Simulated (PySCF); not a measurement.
# C$_{6}$H$_{16}$BNSi: what the fields show

Input file:

```
{"job": {"kind": "nmr", "xc": "PBE0", "basis": "pcSseg-1"}, "charge": 0, "multiplicity": 1}
C      3.231298    -1.217416    -0.631815
C      1.831795    -0.732500    -0.432039
C      1.338284    -0.258229     0.703044
Si    -0.440679     0.367642     0.911050
N     -0.403584     1.987200     0.288073
C      0.588350     2.958858     0.678330
B     -1.762985    -0.686451    -0.083614
C     -1.868468    -2.229118     0.209701
C     -2.703879    -0.047890    -1.173021
H      3.802055    -1.150640     0.291780
H      3.229494    -2.254235    -0.970147
H      3.730841    -0.622991    -1.397494
H      1.202862    -0.785287    -1.313251
H      1.998812    -0.228744     1.562840
H     -0.618896     0.356753     2.396605
H     -1.289521     2.429125     0.092782
H      0.355055     3.444333     1.633244
H      1.544160     2.450439     0.780399
H      0.683231     3.732562    -0.086764
H     -1.008027    -2.716585    -0.253108
H     -2.757747    -2.714297    -0.189450
H     -1.797446    -2.466370     1.270038
H     -3.148165    -0.764150    -1.862746
H     -2.214635     0.729579    -1.757238
H     -3.533140     0.442555    -0.658064
```

Launched as:

```sh
OMP_NUM_THREADS=1 python probes_run.py task.json out
```

Geometry: GFN2-xTB.

Theory: PBE0/pcSseg-1, SCF density, gas phase, non-relativistic in PySCF.

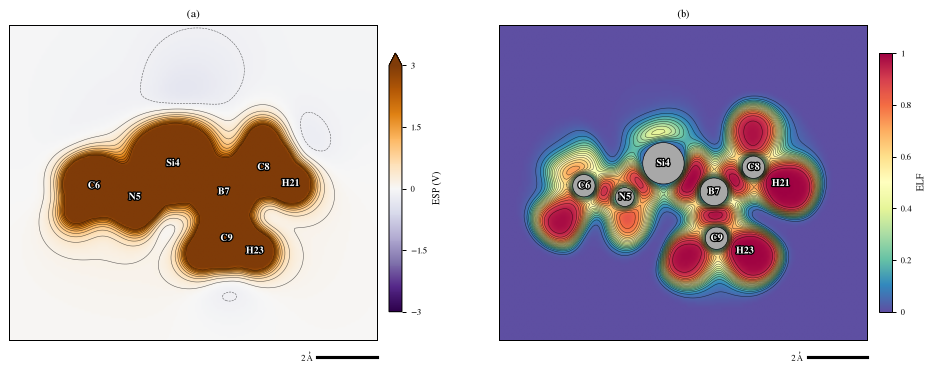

Figure 1. (a) molecular electrostatic potential; (b) ELF on the plane of atoms N5, Si4 and B7. Grey discs cover the atomic cores in the ELF map.

**Describe what can be read from this map.**

The plane passes through Si, N, C, B and H nuclei.
C–N (1.44 Å): the ELF peaks at about 0.90 between the atoms; a shared electron pair.
C–B (1.57 Å): the ELF peaks at about 0.95 between the atoms, as expected for localised, covalent bonding.
Si–N (1.74 Å): the ELF peaks at about 0.90 between the atoms: a polar covalent bond.
Si–B (1.96 Å): the ELF peaks at about 1 between the atoms: a shared electron pair.
In this plane, outside the dense part of the molecule, the potential is most negative (−0.3 V) near H14, which lies off the plane.

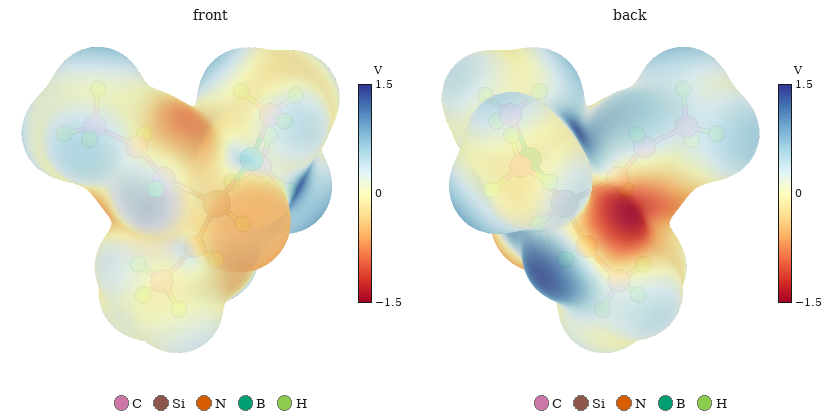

Figure 2. The electrostatic potential painted on the density surface at 0.002 e/bohr³, seen from the front and from behind; the colour scale runs from red (negative) to blue (positive).

**Where is the surface potential most negative and most positive?**

The most negative region (about −1.4 V, or −32 kcal/mol for a unit charge) lies over N5, the most positive (about +1.3 V, or +30 kcal/mol for a unit charge) over B7 and H16. N5 is a likely acceptor of a hydrogen bond.

**How polar is the molecule by this calculation?**

Its dipole moment is 0.78 D.

The PBE0/pcSseg-1 NMR shielding run behind this (25 atoms in its input) took 2.2 min of wall time on one thread of Arm Neoverse N1, with a peak memory of 1.1 GiB. The host was shared with other jobs, which can slow a run.
